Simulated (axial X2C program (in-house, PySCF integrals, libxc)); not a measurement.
PdO⁺: relativistic diatomic calculation

PdO⁺, single determinant with M_S = 3/2 and |Λ| = 0. Computed at this level: HF, spin-free X2C-1e, Pd dyall-cv3z, O dyall-av3z (cores contracted) (axial X2C program (in-house, PySCF integrals, libxc)).

Input:
```
{"zs": [46, 8], "q": 1, "bas": ["dyall-cv3z", "dyall-av3z"], "levels": ["PBE0", "HF", "PW91"], "cc": true, "r0": 1.74, "thr": -2.0, "nmax": 90, "npts": 10, "nst": 2, "ntry": 6}
```

The line is the task of a batch: nuclear charges, charge, bases, the levels to run, a first guess of the distance and further settings. This report covers HF without spin-orbit coupling. The log is that of the reference distance 1.783 Å.

The run was one of a batch that the task file lists, launched with:
```bash
python <driver script> task.json out
```

Output:
```
spin-free X2C-1e  HF
basis functions 204  fitting functions 955  grid points 5076
iter        total energy     max residual
   1      -5117.353302377     3.99e-01
   2      -5117.393721761     2.15e-02
   3      -5117.406197277     1.48e-02
   4      -5117.413228142     1.54e-02
   5      -5117.419887471     9.96e-03
   6      -5117.425838590     4.60e-03
   7      -5117.427056986     1.90e-03
   8      -5117.427216723     3.76e-04
   9      -5117.427223832     1.12e-04
  10      -5117.427225129     5.63e-05
  11      -5117.427225394     2.63e-05
  12      -5117.427225442     1.13e-05
  13      -5117.427225447     2.95e-06
  14      -5117.427225447     1.87e-06
converged
one-electron -7262.83481818  Coulomb 2187.15964744  exact exchange -150.97090699  xc functional 0.00000000  nuclear repulsion 109.21885228
correlated 15  virtual 289  natural virtual 90  E(MP2) -0.496502743  MP2 remainder -0.047625918
iter   CCSD correlation   residual
   1     -0.435408038   1.35e-01
   2     -0.445917471   7.73e-02
   3     -0.454479052   5.27e-02
   4     -0.458991857   3.28e-02
   5     -0.461066576   1.48e-02
   6     -0.461200282   5.21e-03
   7     -0.461348244   2.55e-03
   8     -0.461357526   1.01e-03
   9     -0.461344847   4.04e-04
  10     -0.461357642   1.42e-04
  11     -0.461353563   5.55e-05
  12     -0.461354950   2.56e-05
  13     -0.461354055   1.17e-05
  14     -0.461353452   5.20e-06
  15     -0.461353224   2.28e-06
  16     -0.461353068   1.05e-06
  17     -0.461353037   3.88e-07
  18     -0.461353027   2.03e-07
(T) -0.017922726878729985  T1 0.0773  D1 0.1714  max T2 0.113
```

The points of the curve:

```
R (Å)   E (hartree)  dipole (D; origin at the first atom, positive when the second is positive)  highest filled (eV)  lowest empty (eV)
1.551  −5117.344262                                                                       −0.99               −18.62              −6.10
1.623  −5117.378690                                                                       −0.59               −19.04              −5.90
1.676  −5117.398671                                                                       −0.29               −19.31              −5.76
1.730  −5117.414611                                                                       −0.02               −19.53              −5.64
1.783  −5117.427225                                                                        0.22               −19.47              −5.54
1.845  −5117.438528                                                                        0.46               −19.28              −5.45
1.908  −5117.446897                                                                        0.64               −19.15              −5.38
1.988  −5117.454342                                                                        0.81               −19.03              −5.35
2.086  −5117.459759                                                                        0.93               −18.96              −5.38
2.229  −5117.462969                                                                        1.00               −18.93              −5.44
```

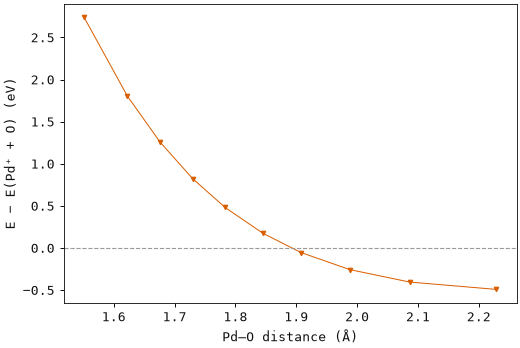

**Figure 1.** Energy at 10 bond lengths, for one set of occupations held fixed; the line joins the points. The lowest point is at 2.23 Å, the end of the range, so no minimum is bracketed. The lowest point lies 0.49 eV below Pd⁺ + O.

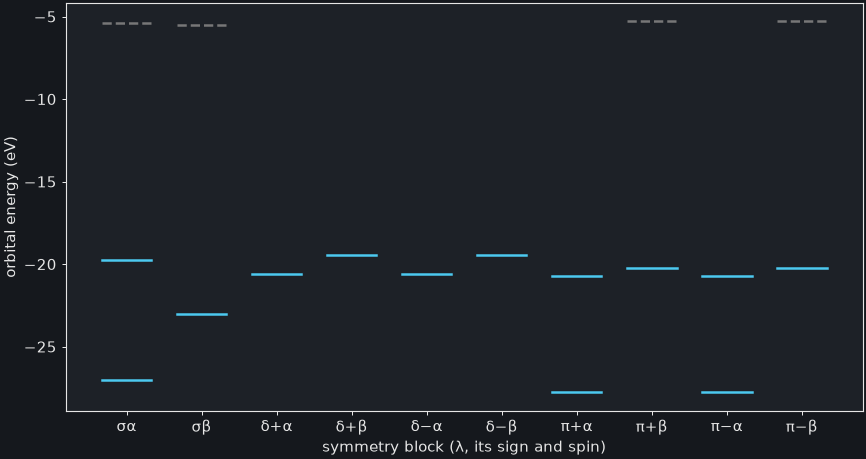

**Figure 2.** Orbital energies near the frontier at 1.78 Å, filled (solid) and empty (dashed); a label such as π−α means λ = −1 and α spin. The highest filled orbital (δ−β; 99 % Pd d) lies at −19.47 eV, the lowest empty one (σβ; 64 % Pd s, 16 % Pd d) at −5.54 eV.

Key numbers:

- outcome: converged
- largest ⟨S²⟩ along the curve: 3.79
- hardware: 1 thread of Arm Neoverse V2, 24 GiB of memory available, shared host
- wall time: 2.5 s

Remarks:

Hartree–Fock lacks correlation, so it usually binds too weakly.
